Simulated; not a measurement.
# Phonon dispersion of BaO

BaO, cubic, space group F4̄3m (No. 216), a = 5.861 Å. The plot shows phonons computed with PBEsol by linear response on a 4 × 4 × 4 mesh of wavevectors (a plane-wave cutoff of 420 eV and 8 × 8 × 8 k-points), at the computed lattice constants. Acoustic and optical branches have colours of their own. The density of states is smoothed a little.

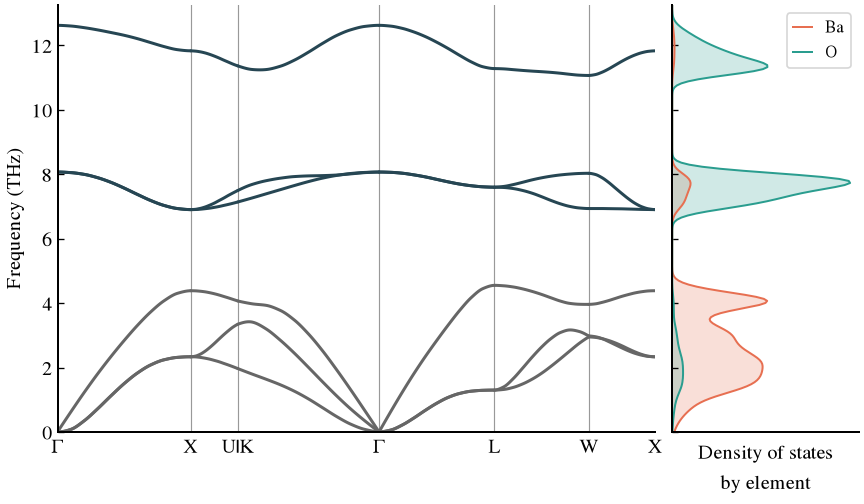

Six branches are drawn, three for each of the two atoms of the primitive cell. The highest frequency on these lines is 12.62 THz, at Γ. Between 8.07 and 11.07 THz there are no modes; this gap parts the highest branch from the rest. Ba has most of the kinetic energy under the gap (about 60 %), O over it (about 95 %). Along Γ–X, for example, the two lowest branches coincide: they are the transverse acoustic pair, which reaches 2.33 THz at X. The zero-point energy comes to 35.6 meV per atom. The LO–TO splitting is included. It puts the highest mode at Γ, approached from X, at 12.62 THz; without it all modes there would lie at 8.07 THz or below.

This is a hypothetical crystal: its structure was drawn up for calculations, not measured.

Cost of the run (DFPT phonons, PBEsol, BaO, 2 atoms, k-mesh 8×8×8, cutoff 420 eV, q-mesh 4×4×4): 53 s of wall time on 4 threads of AMD EPYC 9R14 (Zen 4), shared host.
